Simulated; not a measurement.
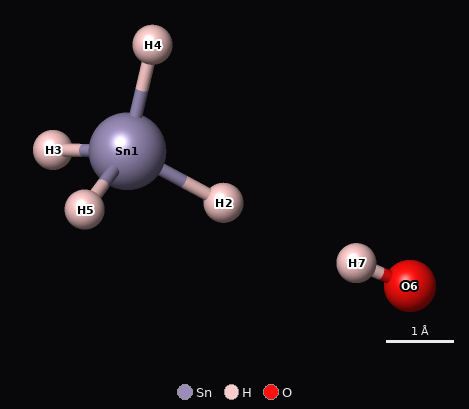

Figure 1. The structure as given in the input (ball-and-stick view, seen at a tilt; atoms are numbered from 1 in the order of the input). Sticks mark near contacts. Bond lengths as drawn: H–O 0.96 Å and H–Sn 1.71 Å.

**Run report: SnH5O, nudged elastic band**

- system: SnH5O, multiplicity 2
- method: UHF/def2-mTZVP

One setting was made poor on purpose. It belongs to a series of runs on one base structure; here: band between the two ends. Figures and captions count atoms from 1; the log counts them from 0 in places.

### The input
```yaml
crystal:
  periodic: [false, false, false]
  atoms:
    - { symbol: Sn, position_ang: [-0.024839, -0.038771, -0.27803] }
    - { symbol: H, position_ang: [-0.150977, -0.231338, 1.419785] }
    - { symbol: H, position_ang: [1.625754, 0.015936, -0.704433] }
    - { symbol: H, position_ang: [-0.795482, 1.415591, -0.72549] }
    - { symbol: H, position_ang: [-0.78397, -1.363465, -1.038453] }
    - { symbol: O, position_ang: [-0.18769, -0.298711, 4.736044] }
    - { symbol: H, position_ang: [-0.195396, -0.300342, 3.779478] }
magnetization:
  spin_polarized: true
  initial_magnetization: 1
basis:
  gaussian: { orbitals: def2-mTZVP }
hamiltonian:
  xc: hf
neb:
  order_check: false
  images: 2
  f_tol: 0.03
  max_iterations: 60
  climbing: true
  final_atoms:
    - { symbol: Sn, position_ang: [0.03158528, 0.04904486, -0.78800502] }
    - { symbol: H, position_ang: [-0.07394543, -0.11131776, 3.27428584] }
    - { symbol: H, position_ang: [1.65738451, 0.05514591, -1.32485075] }
    - { symbol: H, position_ang: [-0.77299748, 1.45918617, -1.33189978] }
    - { symbol: H, position_ang: [-0.77248184, -1.34545445, -1.37512532] }
    - { symbol: O, position_ang: [-0.04888544, -0.07564427, 4.21920799] }
    - { symbol: H, position_ang: [-0.53325959, -0.83206047, 4.51528804] }
  initial_path:
    images:
      - { positions_ang: [[-0.024839, -0.038771, -0.27803], [-0.150977, -0.231338, 1.419785], [1.625754, 0.015936, -0.704433], [-0.795482, 1.415591, -0.72549], [-0.78397, -1.363465, -1.038453], [-0.18769, -0.298711, 4.736044], [-0.195396, -0.300342, 3.779478]] }
      - { positions_ang: [[-0.00820564, -0.01305293, -0.09268568], [-0.05036008, -0.07701386, 1.79991929], [1.63589024, 0.00485732, -0.62099722], [-0.81116424, 1.41833065, -0.62831306], [-0.80777519, -1.40108793, -0.73230865], [-0.06266913, -0.09932139, 3.77867228], [-0.40831596, -0.63381186, 3.68461403]] }
      - { positions_ang: [[0.01060246, 0.01621902, -0.26267735], [-0.02468289, -0.03700711, 2.41808624], [1.64643374, 0.01792728, -0.82780313], [-0.8036694, 1.43286238, -0.83044965], [-0.8039458, -1.39508441, -0.84453276], [-0.01640095, -0.02496581, 3.60639361], [-0.52093716, -0.81105135, 3.92988405]] }
      - { positions_ang: [[0.03158528, 0.04904486, -0.78800502], [-0.07394543, -0.11131776, 3.27428584], [1.65738451, 0.05514591, -1.32485075], [-0.77299748, 1.45918617, -1.33189978], [-0.77248184, -1.34545445, -1.37512532], [-0.04888544, -0.07564427, 4.21920799], [-0.53325959, -0.83206047, 4.51528804]] }
```

Run on 1 thread of Arm Neoverse V2, 24 GiB of memory available, shared host.

Run as:
```bash
dft run input.yaml --threads 1 --pin off --max-ram 2048MiB --backend cpu --events-out ev --progress --plain --runs-dir out
```

### Output
```
Engine: dft, aarch64-unknown-linux-gnu
Functional definition: HF
  exchange = exact_x
  correlation = 0
900 factors; integrals over basis functions are off by at most 6.6e-4 eV
mean field evaluation 1: about -7904.7567 eV, gradient 3.8e1 eV
mean field evaluation 2: about -7904.7574 eV, gradient 3.8e1 eV
mean field evaluation 4: about -7909.0365 eV, gradient 2.2e1 eV
mean field evaluation 8: about -7918.0890 eV, gradient 1.8e1 eV
mean field evaluation 16: about -7919.8511 eV, gradient 2.8e-3 eV
mean field evaluation 32: about -7919.8512 eV, gradient 6.3e-5 eV
mean field evaluation 64: about -7919.8511 eV, gradient 2.9e-4 eV
mean field evaluation 96: about -7919.8511 eV, gradient 1.3e-4 eV
mean field evaluation 128: about -7919.8353 eV, gradient 2.0e0 eV
mean field evaluation 160: about -7919.8503 eV, gradient 2.7e-1 eV
mean field evaluation 192: about -7911.6842 eV, gradient 2.8e0 eV
mean field evaluation 224: about -7911.4464 eV, gradient 6.0e0 eV
mean field -7919.85119763 eV, -291.0491632449 hartree, gradient 1.1e-10 eV, S^2 0.756261; 3 other end points of the search recorded, 0 dependent functions left out
the calculation of the forces begins
reference -7919.85119763 eV, -291.0491632449 hartree; 18, 17 occupied and 57, 58 virtual orbitals, 900 factors
900 factors; integrals over basis functions are off by at most 1.0e-3 eV
mean field evaluation 256: about -7920.9096 eV, gradient 1.7e0 eV
mean field -7920.95247637 eV, -291.0896344920 hartree, gradient 2.1e-5 eV, S^2 0.753025; 0 other end points of the search recorded, 0 dependent functions left out
[... from here on the field's lines of each further geometry are left out, up to the last ...]
NEB iter   1: max|band force component| = 4.457e1 eV/Å  barrier→ = 6.6150 eV  barrier← = 7.7162 eV  Δτ_max = 0.1997 Å  (874 SCF iters)
NEB iter   2: max|band force component| = 2.533e1 eV/Å  barrier→ = 3.1715 eV  barrier← = 4.2728 eV  Δτ_max = 0.2000 Å  (78 SCF iters)
NEB iter   3: max|band force component| = 1.411e1 eV/Å  barrier→ = 1.1520 eV  barrier← = 2.2533 eV  Δτ_max = 0.1945 Å  (78 SCF iters)
NEB iter   4: max|band force component| = 3.344e0 eV/Å  barrier→ = 0.3101 eV  barrier← = 1.4114 eV  Δτ_max = 0.1960 Å  (108 SCF iters)
NEB iter   5: max|band force component| = 9.925e-1 eV/Å  barrier→ = 0.1328 eV  barrier← = 1.2341 eV  Δτ_max = 0.1878 Å  (76 SCF iters)
NEB iter   6: max|band force component| = 9.127e-1 eV/Å  barrier→ = 0.1695 eV  barrier← = 1.2707 eV  Δτ_max = 0.1980 Å  (79 SCF iters)
NEB iter   7: max|band force component| = 5.941e0 eV/Å  barrier→ = 1.1285 eV  barrier← = 2.2298 eV  Δτ_max = 0.0992 Å  (113 SCF iters)
NEB iter   8: max|band force component| = 1.242e0 eV/Å  barrier→ = 0.2094 eV  barrier← = 1.3106 eV  Δτ_max = 0.1872 Å  (105 SCF iters)
NEB iter   9: max|band force component| = 5.326e-1 eV/Å  barrier→ = 0.1089 eV  barrier← = 1.2102 eV  Δτ_max = 0.1980 Å  (81 SCF iters)
NEB iter  10: max|band force component| = 1.884e-1 eV/Å  barrier→ = 0.0637 eV  barrier← = 1.1650 eV  CI = image 1  Δτ_max = 0.1990 Å  (121 SCF iters)
NEB iter  11: max|band force component| = 4.026e-1 eV/Å  barrier→ = 0.0478 eV  barrier← = 1.1490 eV  CI = image 1  Δτ_max = 0.0977 Å  (92 SCF iters)
NEB iter  12: max|band force component| = 3.633e-1 eV/Å  barrier→ = 0.0458 eV  barrier← = 1.1471 eV  CI = image 1  Δτ_max = 0.1943 Å  (117 SCF iters)
NEB iter  13: max|band force component| = 6.820e-1 eV/Å  barrier→ = 0.0316 eV  barrier← = 1.1329 eV  CI = image 1  Δτ_max = 0.1520 Å  (133 SCF iters)
NEB iter  14: max|band force component| = 7.089e0 eV/Å  barrier→ = 0.7297 eV  barrier← = 1.8309 eV  CI = image 2  Δτ_max = 0.0773 Å  (136 SCF iters)
NEB iter  15: max|band force component| = 6.536e0 eV/Å  barrier→ = 0.7655 eV  barrier← = 1.8668 eV  CI = image 2  Δτ_max = 0.1554 Å  (164 SCF iters)
NEB iter  16: max|band force component| = 5.335e0 eV/Å  barrier→ = 0.4357 eV  barrier← = 1.5369 eV  CI = image 2  Δτ_max = 0.2000 Å  (122 SCF iters)
NEB iter  17: max|band force component| = 2.701e0 eV/Å  barrier→ = 0.0292 eV  barrier← = 1.1305 eV  CI = image 1  Δτ_max = 0.2000 Å  (120 SCF iters)
NEB iter  18: max|band force component| = 8.254e-1 eV/Å  barrier→ = 0.0330 eV  barrier← = 1.1343 eV  CI = image 1  Δτ_max = 0.1950 Å  (121 SCF iters)
NEB iter  19: max|band force component| = 3.193e0 eV/Å  barrier→ = 0.0348 eV  barrier← = 1.1361 eV  CI = image 1  Δτ_max = 0.1004 Å  (124 SCF iters)
NEB iter  20: max|band force component| = 1.422e0 eV/Å  barrier→ = 0.0304 eV  barrier← = 1.1317 eV  CI = image 1  Δτ_max = 0.1981 Å  (121 SCF iters)
NEB iter  21: max|band force component| = 2.645e-1 eV/Å  barrier→ = 0.0252 eV  barrier← = 1.1265 eV  CI = image 1  Δτ_max = 0.1852 Å  (121 SCF iters)
NEB iter  22: max|band force component| = 7.006e-1 eV/Å  barrier→ = 0.0224 eV  barrier← = 1.1237 eV  CI = image 1  Δτ_max = 0.0953 Å  (123 SCF iters)
NEB iter  23: max|band force component| = 5.969e-1 eV/Å  barrier→ = 0.0219 eV  barrier← = 1.1232 eV  CI = image 1  Δτ_max = 0.0957 Å  (128 SCF iters)
NEB iter  24: max|band force component| = 2.752e-1 eV/Å  barrier→ = 0.0198 eV  barrier← = 1.1211 eV  CI = image 1  Δτ_max = 0.1270 Å  (131 SCF iters)
NEB iter  25: max|band force component| = 2.094e-1 eV/Å  barrier→ = 0.0171 eV  barrier← = 1.1184 eV  CI = image 1  Δτ_max = 0.1085 Å  (129 SCF iters)
NEB iter  26: max|band force component| = 1.572e-1 eV/Å  barrier→ = 0.0161 eV  barrier← = 1.1174 eV  CI = image 1  Δτ_max = 0.1718 Å  (126 SCF iters)
NEB iter  27: max|band force component| = 2.265e-1 eV/Å  barrier→ = 0.0144 eV  barrier← = 1.1157 eV  CI = image 1  Δτ_max = 0.0897 Å  (166 SCF iters)
NEB iter  28: max|band force component| = 4.419e-2 eV/Å  barrier→ = 0.0128 eV  barrier← = 1.1141 eV  CI = image 1  Δτ_max = 0.1207 Å  (172 SCF iters)
NEB iter  29: max|band force component| = 9.254e-2 eV/Å  barrier→ = 0.0127 eV  barrier← = 1.1139 eV  CI = image 1  Δτ_max = 0.0615 Å  (153 SCF iters)
NEB iter  30: max|band force component| = 3.554e-1 eV/Å  barrier→ = 0.0122 eV  barrier← = 1.1135 eV  CI = image 1  Δτ_max = 0.0307 Å  (138 SCF iters)
NEB iter  31: max|band force component| = 3.063e-2 eV/Å  barrier→ = 0.0122 eV  barrier← = 1.1134 eV  CI = image 1  Δτ_max = 0.0613 Å  (113 SCF iters)
NEB iter  32: max|band force component| = 1.580e-1 eV/Å  barrier→ = 0.0120 eV  barrier← = 1.1133 eV  CI = image 1  Δτ_max = 0.0307 Å  (121 SCF iters)
NEB iter  33: max|band force component| = 1.814e-1 eV/Å  barrier→ = 0.0118 eV  barrier← = 1.1131 eV  CI = image 1  Δτ_max = 0.0613 Å  (114 SCF iters)
NEB iter  34: max|band force component| = 4.955e-1 eV/Å  barrier→ = 0.0114 eV  barrier← = 1.1126 eV  CI = image 1  Δτ_max = 0.0613 Å  (119 SCF iters)
NEB iter  35: max|band force component| = 8.748e-2 eV/Å  barrier→ = 0.0110 eV  barrier← = 1.1123 eV  CI = image 1  Δτ_max = 0.1212 Å  (118 SCF iters)
NEB iter  36: max|band force component| = 1.008e-1 eV/Å  barrier→ = 0.0109 eV  barrier← = 1.1122 eV  CI = image 1  Δτ_max = 0.0610 Å  (124 SCF iters)
NEB iter  37: max|band force component| = 4.214e-2 eV/Å  barrier→ = 0.0113 eV  barrier← = 1.1126 eV  CI = image 1  Δτ_max = 0.1174 Å  (122 SCF iters)
NEB iter  38: max|band force component| = 2.042e-1 eV/Å  barrier→ = 0.0141 eV  barrier← = 1.1154 eV  CI = image 1  Δτ_max = 0.0596 Å  (122 SCF iters)
NEB iter  39: max|band force component| = 9.900e-2 eV/Å  barrier→ = 0.0129 eV  barrier← = 1.1142 eV  CI = image 1  Δτ_max = 0.1188 Å  (122 SCF iters)
the calculation of the forces begins
reference -7920.90738541 eV, -291.0879774298 hartree; 18, 17 occupied and 57, 58 virtual orbitals, 900 factors
900 factors; integrals over basis functions are off by at most 7.1e-4 eV
mean field evaluation 1248: about -7919.8313 eV, gradient 2.5e-1 eV
mean field evaluation 1280: about -7919.7581 eV, gradient 3.6e0 eV
mean field evaluation 1312: about -7919.8322 eV, gradient 5.6e-2 eV
mean field evaluation 1344: about -7919.8337 eV, gradient 2.0e-2 eV
mean field evaluation 1376: about -7911.4860 eV, gradient 6.0e0 eV
mean field evaluation 1408: about -7919.8335 eV, gradient 7.5e-3 eV
mean field -7919.83856812 eV, -291.0486991189 hartree, gradient 3.2e-9 eV, S^2 0.756320; 5 other end points of the search recorded, 0 dependent functions left out
the calculation of the forces begins
reference -7919.83856812 eV, -291.0486991189 hartree; 18, 17 occupied and 57, 58 virtual orbitals, 900 factors
NEB iter  40: max|band force component| = 2.997e-2 eV/Å  barrier→ = 0.0126 eV  barrier← = 1.1139 eV  CI = image 1  Δτ_max = 0.0000 Å  (508 SCF iters)
```

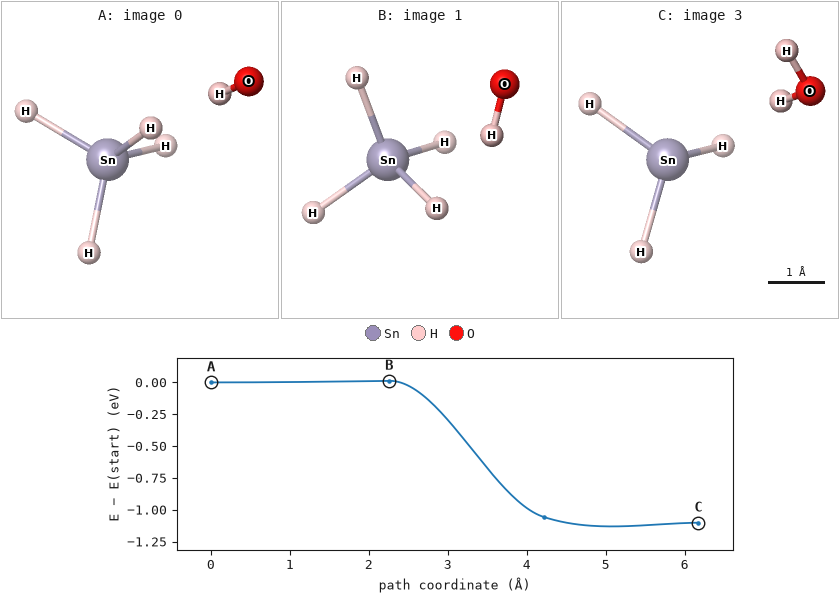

Figure 2. Images of the last band (counted from 0; ball-and-stick, seen at a tilt) above the energy along the path; the line is a cubic interpolation that uses the forces. The highest image is number 1, 0.013 eV above the start and 1.114 eV above the end (the climbing image); the end lies 1.101 eV below the start. The path is 6.17 Å long. The band converged in 40 iterations.

```
Total energy: -7919.83856812 eV, -291.0486991189 hartree
Atom 0 at     0.140338     0.072714    -0.080660 Å, force     0.008320     0.002439     0.012472 eV/Å
Atom 1 at     0.875627     0.480654     1.413623 Å, force    -0.008299    -0.012255    -0.017232 eV/Å
Atom 2 at     1.365698    -0.243067    -1.226555 Å, force     0.002741    -0.000328    -0.001475 eV/Å
Atom 3 at    -0.819323     1.380158    -0.607564 Å, force    -0.005775     0.005944     0.002900 eV/Å
Atom 4 at    -0.824015    -1.317065     0.137279 Å, force     0.004026    -0.002503    -0.011159 eV/Å
Atom 5 at    -1.059827    -0.743483     3.901613 Å, force     0.007522     0.004963     0.002549 eV/Å
Atom 6 at    -0.191098    -0.431011     3.651165 Å, force    -0.008536     0.001738     0.011946 eV/Å
Dipole moment:     0.298883     0.113352    -0.151105 e Å
this run last wrote the band of iteration 40 to [file]
```

### The last band as extended XYZ (Å, eV, eV/Å)
```
7
Properties=species:S:1:pos:R:3:forces:R:3 image=0 energy=-7919.85120
Sn   -0.0248   -0.0388   -0.2780   -0.0007  -0.0013  -0.0014
H    -0.1510   -0.2313    1.4198    0.0003   0.0007   0.0028
H     1.6258    0.0159   -0.7044   -0.0001   0.0002  -0.0002
H    -0.7955    1.4156   -0.7255    0.0002   0.0000  -0.0002
H    -0.7840   -1.3635   -1.0385    0.0002   0.0005  -0.0005
O    -0.1877   -0.2987    4.7360   -0.0004  -0.0003   0.0003
H    -0.1954   -0.3003    3.7795    0.0004   0.0002  -0.0008
7
Properties=species:S:1:pos:R:3:forces:R:3 image=1 energy=-7919.83857
Sn    0.1403    0.0727   -0.0807    0.0083   0.0024   0.0125
H     0.8756    0.4807    1.4136   -0.0083  -0.0123  -0.0172
H     1.3657   -0.2431   -1.2266    0.0027  -0.0003  -0.0015
H    -0.8193    1.3802   -0.6076   -0.0058   0.0059   0.0029
H    -0.8240   -1.3171    0.1373    0.0040  -0.0025  -0.0112
O    -1.0598   -0.7435    3.9016    0.0075   0.0050   0.0025
H    -0.1911   -0.4310    3.6512   -0.0085   0.0017   0.0119
7
Properties=species:S:1:pos:R:3:forces:R:3 image=2 energy=-7920.90739
Sn    0.2327    0.1415   -0.3320    0.0182  -0.0005  -0.0548
H     0.1181   -0.0068    2.7796   -0.1209  -0.0679   0.1729
H     1.5598   -0.0946   -1.3907   -0.0114   0.0075  -0.0350
H    -0.6852    1.5009   -0.8220    0.0009  -0.0003  -0.0261
H    -0.7446   -1.2588   -0.2796    0.0018  -0.0040  -0.0362
O    -0.6415   -0.4001    3.1897    0.1196   0.0773  -0.0520
H    -0.3518   -0.6832    4.0439   -0.0084  -0.0121   0.0313
7
Properties=species:S:1:pos:R:3:forces:R:3 image=3 energy=-7920.95248
Sn    0.0316    0.0490   -0.7880   -0.0001  -0.0002  -0.0012
H    -0.0739   -0.1113    3.2743   -0.0010  -0.0016   0.0171
H     1.6574    0.0551   -1.3249    0.0012   0.0002   0.0009
H    -0.7730    1.4592   -1.3319   -0.0004   0.0011   0.0008
H    -0.7725   -1.3455   -1.3751   -0.0007  -0.0013  -0.0006
O    -0.0489   -0.0756    4.2192   -0.0055  -0.0086  -0.0114
H    -0.5333   -0.8321    4.5153    0.0067   0.0104  -0.0056
```

### Results in brief

| quantity | value |
| --- | --- |
| outcome | converged |
| highest image above the start | 0.013 eV |
| highest image above the end | 1.114 eV |
| wall time | 2.8 min |
| peak memory | 0.2 GiB |

### Remarks

A deliberately poor setting: few images. Whether the highest image is a saddle point, and of what order, was not checked.
